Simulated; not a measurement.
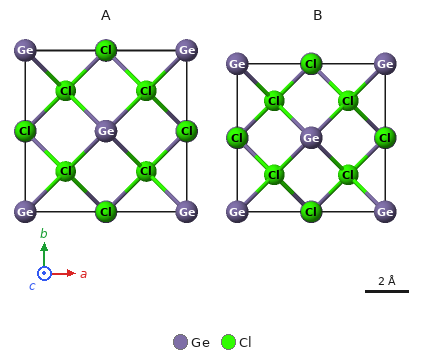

Two geometries of solid GeCl3 (built on the BiF3 (D0_3)_225 type) (coarse preliminary run), drawn at one scale. One is the start of a relaxation, the other its converged end. The picture is a ball-and-stick view of the conventional cell (4 times the calculation's cell), seen along the c axis. Lengths and directions refer to the drawn axes.

These are results of DFT PBE, scalar-relativistic, plane waves, PAW, not measurements. (plane-wave cutoff 420 eV; k-point mesh 4 × 4 × 4; occupations gaussian; smearing width 0.1 eV; no spin polarisation; cell and atoms relaxed; force threshold 0.04 eV/Å; at most 70 steps)

Which of the two is the end point?

Answer. Structure B is the relaxed one. Case: BiF3 (D0_3) type (Fm-3m, No. 225). The atoms keep their places relative to the cell (all moves are under 0.005 Å). The drawn cell changes as follows: a = b = c 7.583 → 6.954 Å (−8.3 %); the volume changes by −22.9 %. Among the contacts that change: Cl–Ge 3.284 → 3.011 Å. The space group stays Fm-3m (No. 225). After 4 accepted moves (5 points after the start) the energy has fallen by 146 meV per atom. All forces vanish by symmetry, so only the cell relaxes. Pressure: −5.87 GPa at the start and −0.01 GPa at the end. At 1 point the geometry stayed and the basis and grid were re-selected for the new cell (energy shift of 0.3 meV per atom at most each time). Cost: 4.3 s on 1 thread of Intel(R) Xeon(R) 6975P-C (Granite Rapids), with other jobs on the host, peak memory 0.37 GiB.

Limits of the set-up: an odd number of electrons was run without spin polarisation, which fails if the electron would localise.
